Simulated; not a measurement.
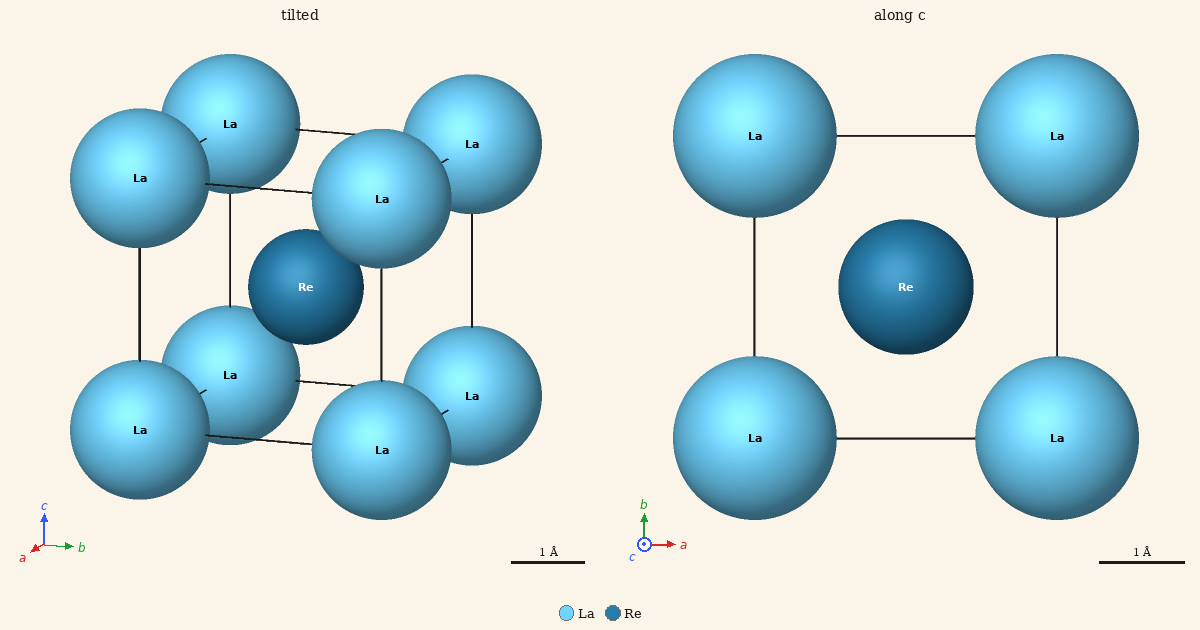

The crystal in a spheres-only representation, seen slightly off an axis and along the c axis. Lines trace the edges of the conventional unit cell.

LaRe, caesium chloride (CsCl, B2) type, space group Pm-3m (No. 221), a = 3.584 Å, b = 3.584 Å, c = 3.584 Å, α = 90.00°, β = 90.00°, γ = 90.00°. Its origin is a structure type filled with these elements by a generator (whether the compound takes this form wasn't checked). Earlier steps of the study, as a rule a relaxation of our own, may have changed the cell and positions, so they can lie some per cent off the listed ones. It was run through an electronic-structure code as a DFT input.

This one geometry was computed with an electronic-structure code (DFT, plane waves, PAW) at five levels of theory: PBE, r2SCAN, PBEsol, LDA and PBE with spin-orbit coupling.

**Which level gives the highest pressure at this volume, and what does that say about its equilibrium volume?**

Highest: PBE with spin-orbit coupling (1.3 GPa), which points to the largest equilibrium volume. Lowest, with the smallest volume: LDA (-7.3 GPa). Levels within 0.5 GPa of each other can't be told apart.

**How does the band gap change with the level of theory?**

All levels give a metal.

**Collect the results in a table.**

| level | cutoff (eV) | k-mesh of the run's cell | gap (eV) | pressure (GPa) |
| --- | --- | --- | --- | --- |
| PBE | 420 | 10×10×10 | metal | 0.0 |
| r2SCAN | 500 | 10×10×10 | metal | -0.8 |
| PBEsol | 420 | 10×10×10 | metal | -4.9 |
| LDA | 420 | 10×10×10 | metal | -7.3 |
| PBE with spin-orbit coupling | 420 | 10×10×10 | metal | 1.3 |

Gaps are taken on the k-mesh, the band path or extra points of each run.

Wall times with 2 atoms in the input: LDA single point, 1.5 s; PBEsol single point, 1.6 s; r2SCAN single point, 4.7 s; PBE single point, 8.5 s; PBE single point with spin-orbit coupling, 14 s. They ran on 2 threads of Arm Neoverse V2. Launch command: `dft run input.yaml --threads 2 --pin off --max-ram 2662MiB --backend cpu --events-out ev --progress --plain --runs-dir out`. This isn't a like-for-like benchmark. The hosts were shared with other jobs. The program was a development build.
